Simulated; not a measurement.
# Geometry relaxation of C3H4NS

C3H4NS, multiplicity 2, computed with UKS B3LYP-D4/cc-pVDZ.

The input holds or restrains some coordinates. It belongs to a series of runs on one base structure; here: pulled along the bonds that form and break, towards end B. Figures and captions count atoms from 1; the log counts them from 0 in places.

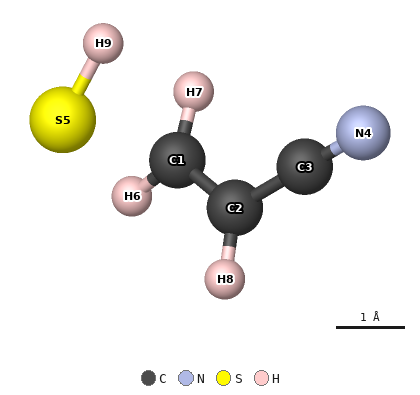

**Figure 1.** The input geometry (ball-and-stick view, seen at a tilt; atoms are numbered from 1 in the order of the input).

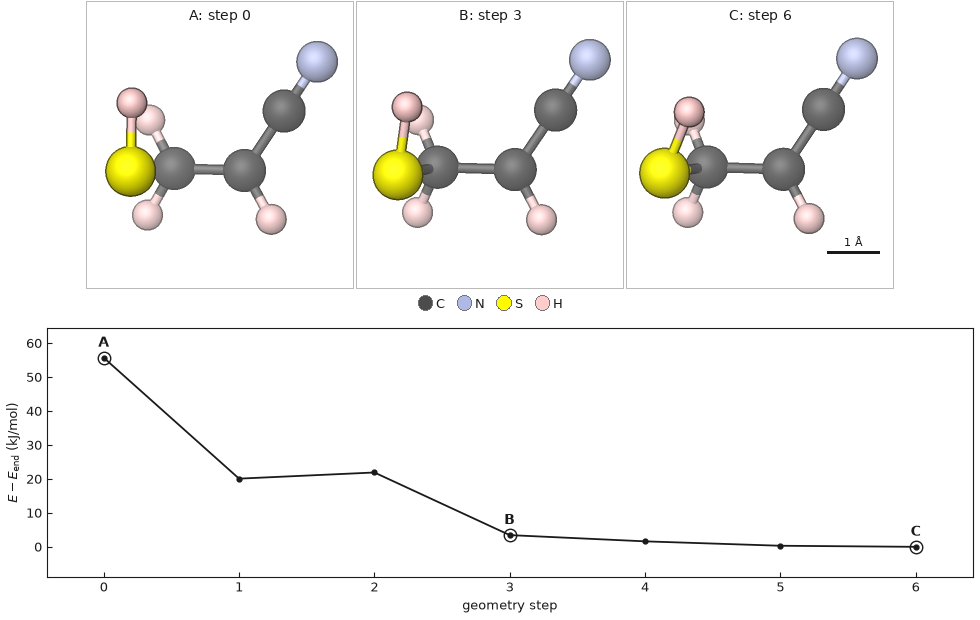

**Figure 2.** Frames of the restrained relaxation (ball-and-stick view, seen at a tilt) above the curves, on which the letters mark them (the first geometry is step 0 here and step 1 in the log).

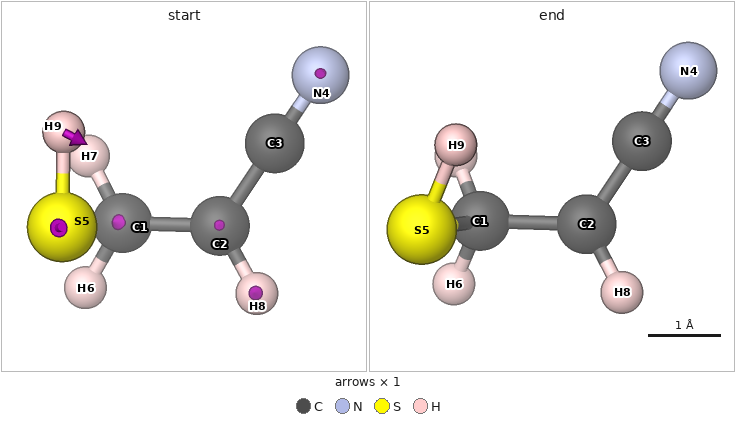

**Figure 3.** Before (left) and after (right) the restrained relaxation, at one scale (ball-and-stick view, seen at a tilt). The pink arrows give the displacements, at true length. The atom that moves furthest after the best rigid fit is H9 (0.38 Å). By element the largest moves are H 0.38 Å, S 0.35 Å, C 0.26 Å, N 0.14 Å. Among the contacts that change: C1–S5 2.336 → 1.830 Å, C1–C2 1.378 → 1.490 Å, S5–H9 1.329 → 1.362 Å, C3–N4 1.152 → 1.176 Å. Among the angles that change: C2–C1–H6 119.6° → 110.8°, H6–C1–H7 116.6° → 108.4°, C2–C1–H7 119.9° → 112.2°. After 6 geometry steps the energy has fallen by 55.7 kJ/mol. Largest force component: 1.6 eV/Å at the start, 0.48 eV/Å at the end. (Atoms are counted from 1 in the order of the input.)

These pictures come from the run below.

**Input file**
```yaml
crystal:
  periodic: [false, false, false]
  atoms:
    - { symbol: C, position_ang: [-0.3299, -0.8352, 0.2713] }
    - { symbol: C, position_ang: [0.7682, -0.3501, -0.4057] }
    - { symbol: C, position_ang: [0.6599, 0.5484, -1.4624] }
    - { symbol: "N", position_ang: [0.5725, 1.2807, -2.3471] }
    - { symbol: S, position_ang: [-0.5639, 0.7559, 1.9656] }
    - { symbol: H, position_ang: [-0.2093, -1.6496, 0.9661] }
    - { symbol: H, position_ang: [-1.3193, -0.6891, -0.134] }
    - { symbol: H, position_ang: [1.7719, -0.603, -0.0915] }
    - { symbol: H, position_ang: [-1.35, 1.5419, 1.2377] }
magnetization:
  spin_polarized: true
  initial_magnetization: 1
basis:
  gaussian: { orbitals: cc-pVDZ }
hamiltonian:
  xc: b3lyp
  dispersion: d4
relax:
  f_tol: 0.15
  max_steps: 25
  restrain: [{ distance: [0, 4], at: 1.81, k: 30.0 }]
```

Launched with:
```bash
dft run input.yaml --threads 2 --pin off --max-ram 3072MiB --backend cpu --events-out ev --progress --plain --runs-dir out
```

**The program's output**
```
The last accepted step is kept in [file] (removed where the run ends without a failure and the disk answers)
Engine: dft, x86_64-unknown-linux-gnu
Functional definition: B3LYP
  parameter a0 = 0.2
  parameter ax = 0.72
  parameter ac = 0.81
  exchange = (1 - a0 - ax)*slater_x + ax*b88_x + a0*exact_x
  correlation = (1 - ac)*vwn_rpa_c + ac*lyp_c
1021 factors; integrals over basis functions are off by at most 3.2e-4 eV
mean field evaluation 1: about -15491.0627 eV, gradient 3.9e1 eV
mean field evaluation 2: about -15476.6307 eV, gradient 6.0e1 eV
mean field evaluation 4: about -15499.2336 eV, gradient 1.0e1 eV
mean field evaluation 8: about -15499.7752 eV, gradient 2.6e-1 eV
mean field evaluation 16: about -15499.8302 eV, gradient 3.3e-3 eV
mean field -15499.83018561 eV, -569.6082531588 hartree, gradient 1.4e-5 eV, S^2 0.777595; 0 other end points of the search recorded, 0 dependent functions left out
the calculation of the forces begins
reference -15499.83041682 eV, -569.6082616559 hartree; 23, 22 occupied and 71, 72 virtual orbitals, 1021 factors
relax step   1: F+E_penalty+E_count = -15500.13500066 eV  Δ(F+E_penalty+E_count) = +0.000e0 eV  max|allowed force component| = 1.622e0 eV/Å  E_restraint = 4.15051728 eV  max|allowed force component, restraints' pulls added| = 1.227e1 eV/Å  Δτ_max = 0.0000 Å  (38 SCF iters, accepted)
  distance C 0 - S 4 = 2.3360 Å
these checks for a lower state are left out or cut short: starts, cluster_reference, orbital_swaps, neighbouring_geometries, increment
1021 factors; integrals over basis functions are off by at most 4.8e-4 eV
mean field evaluation 32: about -15500.1980 eV, gradient 4.8e-4 eV
mean field -15500.19799017 eV, -569.6217697274 hartree, gradient 2.2e-5 eV, S^2 0.765445; 0 other end points of the search recorded, 0 dependent functions left out
the calculation of the forces begins
reference -15500.19821901 eV, -569.6217781370 hartree; 23, 22 occupied and 71, 72 virtual orbitals, 1021 factors
relax step   2: F+E_penalty+E_count = -15500.50408038 eV  Δ(F+E_penalty+E_count) = -3.691e-1 eV  max|allowed force component| = 2.217e0 eV/Å  E_restraint = 0.41644551 eV  max|allowed force component, restraints' pulls added| = 5.357e0 eV/Å  Δτ_max = 0.1947 Å  (42 SCF iters, accepted)
  distance C 0 - S 4 = 1.9766 Å
these checks for a lower state are left out or cut short: starts, cluster_reference, orbital_swaps, neighbouring_geometries, increment
1021 factors; integrals over basis functions are off by at most 5.9e-4 eV
mean field -15500.18809610 eV, -569.6214061267 hartree, gradient 1.1e-5 eV, S^2 0.766704; 0 other end points of the search recorded, 0 dependent functions left out
the calculation of the forces begins
reference -15500.18832600 eV, -569.6214145754 hartree; 23, 22 occupied and 71, 72 virtual orbitals, 1021 factors
relax step   3: F+E_penalty+E_count = -15500.48528046 eV  Δ(F+E_penalty+E_count) = +1.880e-2 eV  max|allowed force component| = 1.761e0 eV/Å  E_restraint = 0.01505122 eV  max|allowed force component, restraints' pulls added| = 1.450e0 eV/Å  Δτ_max = 0.1691 Å  (41 SCF iters, accepted)
  distance C 0 - S 4 = 1.8417 Å
these checks for a lower state are left out or cut short: starts, cluster_reference, orbital_swaps, neighbouring_geometries, increment
1021 factors; integrals over basis functions are off by at most 5.6e-4 eV
mean field -15500.37426512 eV, -569.6282477120 hartree, gradient 1.3e-5 eV, S^2 0.766071; 0 other end points of the search recorded, 0 dependent functions left out
the calculation of the forces begins
reference -15500.37449303 eV, -569.6282560878 hartree; 23, 22 occupied and 71, 72 virtual orbitals, 1021 factors
relax step   4: F+E_penalty+E_count = -15500.67645728 eV  Δ(F+E_penalty+E_count) = -1.912e-1 eV  max|allowed force component| = 7.822e-1 eV/Å  E_restraint = 0.00478461 eV  max|allowed force component, restraints' pulls added| = 3.963e-1 eV/Å  Δτ_max = 0.1919 Å  (38 SCF iters, accepted)
  distance C 0 - S 4 = 1.8279 Å
these checks for a lower state are left out or cut short: starts, cluster_reference, orbital_swaps, neighbouring_geometries, increment
1021 factors; integrals over basis functions are off by at most 5.8e-4 eV
mean field -15500.39047591 eV, -569.6288434475 hartree, gradient 1.8e-5 eV, S^2 0.766000; 0 other end points of the search recorded, 0 dependent functions left out
the calculation of the forces begins
reference -15500.39070257 eV, -569.6288517771 hartree; 23, 22 occupied and 71, 72 virtual orbitals, 1021 factors
relax step   5: F+E_penalty+E_count = -15500.69551280 eV  Δ(F+E_penalty+E_count) = -1.906e-2 eV  max|allowed force component| = 6.791e-1 eV/Å  E_restraint = 0.00498279 eV  max|allowed force component, restraints' pulls added| = 3.975e-1 eV/Å  Δτ_max = 0.1503 Å  (36 SCF iters, accepted)
  distance C 0 - S 4 = 1.8282 Å
these checks for a lower state are left out or cut short: starts, cluster_reference, orbital_swaps, neighbouring_geometries, increment
1021 factors; integrals over basis functions are off by at most 5.9e-4 eV
mean field -15500.40425988 eV, -569.6293499993 hartree, gradient 1.7e-5 eV, S^2 0.765996; 0 other end points of the search recorded, 0 dependent functions left out
the calculation of the forces begins
reference -15500.40448667 eV, -569.6293583336 hartree; 23, 22 occupied and 71, 72 virtual orbitals, 1021 factors
relax step   6: F+E_penalty+E_count = -15500.70895979 eV  Δ(F+E_penalty+E_count) = -1.345e-2 eV  max|allowed force component| = 5.170e-1 eV/Å  E_restraint = 0.00628069 eV  max|allowed force component, restraints' pulls added| = 1.662e-1 eV/Å  Δτ_max = 0.0671 Å  (36 SCF iters, accepted)
  distance C 0 - S 4 = 1.8305 Å
these checks for a lower state are left out or cut short: starts, cluster_reference, orbital_swaps, neighbouring_geometries, increment
1021 factors; integrals over basis functions are off by at most 6.0e-4 eV
mean field evaluation 64: about -15500.3381 eV, gradient 1.4e0 eV
mean field -15500.40737448 eV, -569.6294644587 hartree, gradient 2.4e-5 eV, S^2 0.766022; 0 other end points of the search recorded, 0 dependent functions left out
the calculation of the forces begins
reference -15500.40760091 eV, -569.6294727800 hartree; 23, 22 occupied and 71, 72 virtual orbitals, 1021 factors
relax step   7: F+E_penalty+E_count = -15500.71225193 eV  Δ(F+E_penalty+E_count) = -3.292e-3 eV  max|allowed force component| = 4.821e-1 eV/Å  E_restraint = 0.00612332 eV  max|allowed force component, restraints' pulls added| = 5.865e-2 eV/Å  Δτ_max = 0.0542 Å  (35 SCF iters, accepted)
  distance C 0 - S 4 = 1.8302 Å
1021 factors; integrals over basis functions are off by at most 6.0e-4 eV
mean field -15500.40737448 eV, -569.6294644587 hartree, gradient 2.4e-5 eV, S^2 0.766022; 1 other end points of the search recorded, 0 dependent functions left out
the calculation of the forces begins
reference -15500.40760091 eV, -569.6294727800 hartree; 23, 22 occupied and 71, 72 virtual orbitals, 1021 factors
Total energy: -15500.71247836 eV, -569.6406768194 hartree
Atom 0 at    -0.421151    -0.675811     0.452708 Å, force     0.096345    -0.347408    -0.482065 eV/Å
Atom 1 at     0.761183    -0.240573    -0.342987 Å, force    -0.053946    -0.004524     0.011456 eV/Å
Atom 2 at     0.630419     0.548835    -1.481623 Å, force     0.031225    -0.005662    -0.023858 eV/Å
Atom 3 at     0.511210     1.209373    -2.447657 Å, force    -0.026342     0.000436     0.001504 eV/Å
Atom 4 at    -0.687171     0.435714     1.882181 Å, force    -0.110227     0.403110     0.414772 eV/Å
Atom 5 at    -0.245814    -1.663137     0.906115 Å, force    -0.001375    -0.001363    -0.000924 eV/Å
Atom 6 at    -1.333765    -0.731409    -0.156835 Å, force     0.017256     0.008067     0.009294 eV/Å
Atom 7 at     1.766858    -0.428651     0.037727 Å, force     0.023779    -0.001166     0.023595 eV/Å
Atom 8 at    -0.981669     1.545560     1.150369 Å, force     0.023284    -0.051489     0.046226 eV/Å
Dipole moment:    -0.024500    -0.385085     0.400638 e Å
```

**Trajectory as extended XYZ (Å, eV, eV/Å), 7 frames, from step=1 to step=7**
```
9
Properties=species:S:1:pos:R:3:forces:R:3 step=1 energy=-15500.13500
C    -0.3299   -0.8352    0.2713   -0.4693   0.4906   0.8213
C     0.7682   -0.3501   -0.4057    0.4431  -0.2048   0.1131
C     0.6599    0.5484   -1.4624    0.0645  -0.6918   0.7977
N     0.5725    1.2807   -2.3471   -0.1624   1.3581  -1.6223
S    -0.5639    0.7559    1.9656    0.5540  -0.8290   0.2728
H    -0.2093   -1.6496    0.9661    0.0600  -0.4240   0.2337
H    -1.3193   -0.6891   -0.1340   -0.3919  -0.0508  -0.2199
H     1.7719   -0.6030   -0.0915    0.3584  -0.1332   0.1748
H    -1.3500    1.5419    1.2377   -0.4564   0.4850  -0.5711
9
Properties=species:S:1:pos:R:3:forces:R:3 step=2 energy=-15500.50408
C    -0.3426   -0.7192    0.3878   -2.2170   0.1015   1.7123
C     0.7629   -0.3455   -0.3894    1.7269   0.7179  -1.4259
C     0.6570    0.5513   -1.4618    0.0758  -0.4329   0.4261
N     0.5711    1.2897   -2.3617   -0.0754   0.4143  -0.5106
S    -0.5434    0.6186    1.8290    0.1303  -0.3548   0.1601
H    -0.2145   -1.6404    0.9733   -0.0519   0.0451  -0.1318
H    -1.3180   -0.6849   -0.1216    0.1816  -0.2150   0.0132
H     1.7743   -0.6088   -0.0859    0.1477  -0.0908   0.0716
H    -1.3468    1.5390    1.2302    0.0821  -0.1854  -0.3151
9
Properties=species:S:1:pos:R:3:forces:R:3 step=3 energy=-15500.48528
C    -0.4245   -0.5998    0.4750    0.2184  -1.1880  -1.7612
C     0.7836   -0.2844   -0.4235   -0.4437  -0.0679   1.0522
C     0.6901    0.5362   -1.5431    0.0592   0.0519  -0.0947
N     0.6132    1.2246   -2.4965   -0.0409  -0.1400   0.1621
S    -0.5687    0.5295    1.9227   -0.2662   0.0249   0.0008
H    -0.2350   -1.5846    0.9735   -0.1108   0.4816  -0.3468
H    -1.3203   -0.7644   -0.2358    0.7473   0.6234   1.4503
H     1.7785   -0.5753   -0.0487   -0.2084   0.1485  -0.2594
H    -1.3168    1.5182    1.3764    0.0450   0.0656  -0.2033
9
Properties=species:S:1:pos:R:3:forces:R:3 step=4 energy=-15500.67646
C    -0.3993   -0.6394    0.4706   -0.0108  -0.3630  -0.7822
C     0.7866   -0.2424   -0.3629   -0.1964  -0.2851   0.1247
C     0.6701    0.5548   -1.4961    0.0230   0.0044   0.0315
N     0.5712    1.2219   -2.4595   -0.0430   0.0346  -0.0297
S    -0.6095    0.4859    1.8957   -0.3320   0.6235   0.2988
H    -0.2409   -1.6262    0.9324    0.0438   0.0101  -0.0813
H    -1.3382   -0.6885   -0.1246    0.3963   0.0667   0.2484
H     1.7907   -0.5623   -0.0619   -0.1080   0.1078   0.0312
H    -1.2307    1.4962    1.2063    0.2271  -0.1991   0.1586
9
Properties=species:S:1:pos:R:3:forces:R:3 step=5 energy=-15500.69551
C    -0.4058   -0.6708    0.4602   -0.0010  -0.4024  -0.4449
C     0.7632   -0.2813   -0.3699    0.3975   0.1211   0.1329
C     0.6417    0.5490   -1.4810   -0.0027   0.0378  -0.1221
N     0.5354    1.2438   -2.4250   -0.0233  -0.0646   0.0731
S    -0.6309    0.4676    1.8730   -0.2132   0.6791   0.3193
H    -0.2486   -1.6574    0.9163    0.0168  -0.0476   0.0566
H    -1.3347   -0.7072   -0.1181   -0.0732  -0.0344  -0.1027
H     1.7809   -0.4741    0.0063   -0.2856   0.0027  -0.1116
H    -1.1011    1.5302    1.1382    0.1846  -0.2917   0.1994
9
Properties=species:S:1:pos:R:3:forces:R:3 step=6 energy=-15500.70896
C    -0.4147   -0.6739    0.4590    0.0884  -0.3367  -0.4793
C     0.7621   -0.2512   -0.3502    0.0649   0.0191  -0.0052
C     0.6358    0.5533   -1.4806    0.0117  -0.0147  -0.0140
N     0.5236    1.2257   -2.4396   -0.0251  -0.0253   0.0389
S    -0.6667    0.4505    1.8813   -0.1543   0.5170   0.3447
H    -0.2443   -1.6614    0.9124    0.0117  -0.0028   0.0211
H    -1.3331   -0.7245   -0.1391   -0.0257  -0.0030  -0.0321
H     1.7722   -0.4587    0.0159   -0.0564   0.0126  -0.0009
H    -1.0348    1.5401    1.1410    0.0847  -0.1662   0.1268
9
Properties=species:S:1:pos:R:3:forces:R:3 step=7 energy=-15500.71225
C    -0.4212   -0.6758    0.4527    0.0963  -0.3474  -0.4821
C     0.7612   -0.2406   -0.3430   -0.0539  -0.0045   0.0115
C     0.6304    0.5488   -1.4816    0.0312  -0.0057  -0.0239
N     0.5112    1.2094   -2.4477   -0.0263   0.0004   0.0015
S    -0.6872    0.4357    1.8822   -0.1102   0.4031   0.4148
H    -0.2458   -1.6631    0.9061   -0.0014  -0.0014  -0.0009
H    -1.3338   -0.7314   -0.1568    0.0173   0.0081   0.0093
H     1.7669   -0.4287    0.0377    0.0238  -0.0012   0.0236
H    -0.9817    1.5456    1.1504    0.0233  -0.0515   0.0462
```

**Key numbers**

| quantity | value |
| --- | --- |
| outcome | converged under the restraints of the input |
| total energy | −15500.7125 eV |
| mean-field energy | −15500.4076 eV |
| ⟨S²⟩ | 0.766 |
| largest force (length of the vector) at the end, held atoms and coordinates included | 0.602 eV/Å |
| hardware | 2 threads of Intel Xeon @ 2.60GHz (Ice Lake), 24 GiB of memory available, shared host |
| wall time | 26 s (CPU time 49 s) |
| peak memory | 0.28 GiB |
